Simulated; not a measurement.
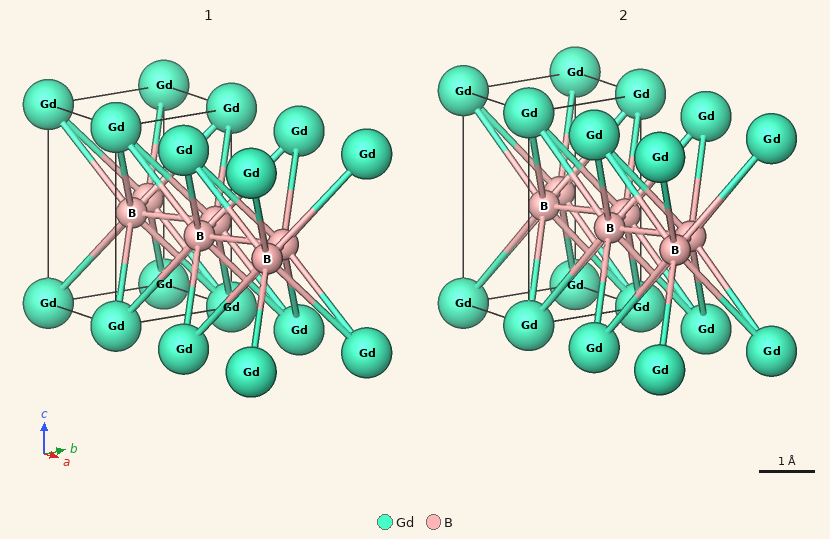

Two geometries of solid GdB₂ (a generated structure, set up in P6/mmm), drawn at one scale. One is the start of a relaxation, the other its converged end. Style: ball-and-stick. Shown: the cell of the calculation, repeated 3 × 1 × 1 with one cell outlined, slightly off an axis.

Computed with an electronic-structure code, DFT PBE+U, scalar-relativistic, plane waves, PAW. (plane-wave cutoff 420 eV; k-point mesh 15 × 15 × 12; occupations gaussian; smearing width 0.1 eV; U Gd 6.0 eV; collinear spin; cell and atoms relaxed; force threshold 0.005 eV/Å; at most 80 steps)

Question: Which one is relaxed?

Answer: Structure 2 is the relaxed one. Over 5 accepted moves (7 points after the start) the energy falls by 59.5 meV per atom. All forces vanish by symmetry, so only the cell relaxes. The pressure goes from 1.26 to 0.00 GPa. The SCF was repeated twice at an unchanged geometry on a basis and grid sized afresh for the cell, which shifted the energy by 0.6 meV per atom at most. No atom moves by more than 0.005 Å relative to the cell. The volume changes by +0.2 %, with a = b 3.418 → 3.309 Å (−3.2 %), c 3.701 → 3.959 Å (+7.0 %). Among the contacts that change: Gd–Gd 3.418 → 3.309 Å, B–B 1.974 → 1.910 Å, B–Gd 2.706 → 2.751 Å. The space group stays P6/mmm (No. 191). Cost: 47 s on 4 threads of Arm Neoverse V1, with other jobs on the host, peak memory 0.65 GiB.
